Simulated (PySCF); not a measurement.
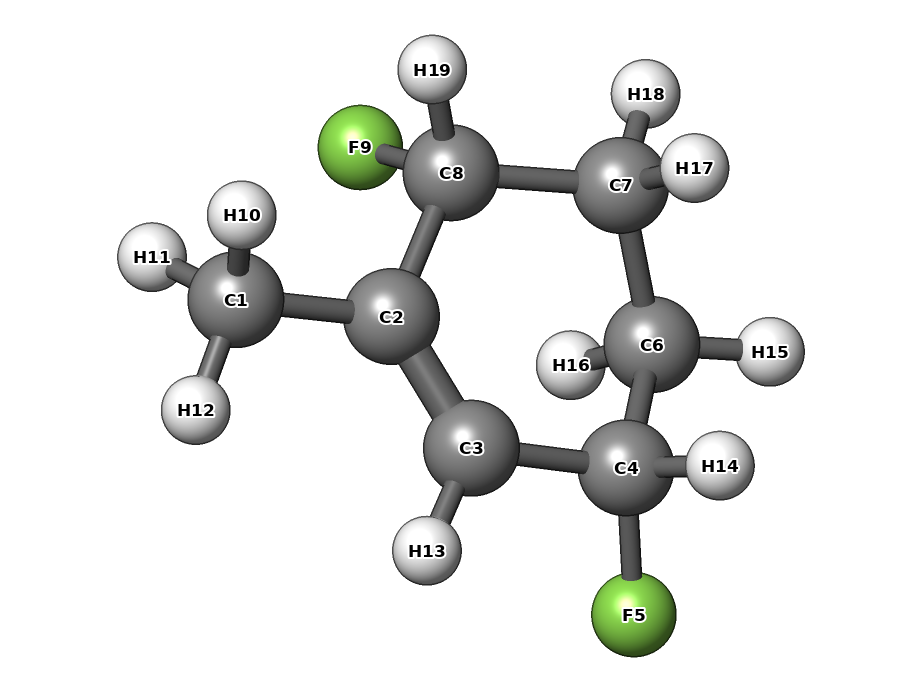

The thickness of each stick grows with its Mayer bond order. The computed structure is the end point of a GFN2-xTB optimisation. No frequency run is at hand to confirm it as a minimum. Computed with PBE0/pcSseg-1 (PySCF 2.14.0).

List the Mayer bond orders of C1–C2, C2–C3, C2–C8, C3–C4, C4–F5, C4–C6, C6–C7, C7–C8, C8–F9 (bonds between heavy atoms, one of each equivalent set).

```json
{"bond": "C1–C2", "Mayer order": "1.07", "length (Å)": "1.495"}
{"bond": "C2–C3", "Mayer order": "1.83", "length (Å)": "1.326"}
{"bond": "C2–C8", "Mayer order": "0.98", "length (Å)": "1.510"}
{"bond": "C3–C4", "Mayer order": "1.02", "length (Å)": "1.498"}
{"bond": "C4–F5", "Mayer order": "0.86", "length (Å)": "1.385"}
{"bond": "C4–C6", "Mayer order": "1.04", "length (Å)": "1.523"}
{"bond": "C6–C7", "Mayer order": "1.02", "length (Å)": "1.524"}
{"bond": "C7–C8", "Mayer order": "1.03", "length (Å)": "1.525"}
{"bond": "C8–F9", "Mayer order": "0.86", "length (Å)": "1.392"}
```

The PBE0/pcSseg-1 NMR shielding run behind this (19 atoms in its input) took 39 s (wall time) on one thread of Arm Neoverse V2, with a peak memory of 0.99 GiB. The host was shared, so the time is rough.
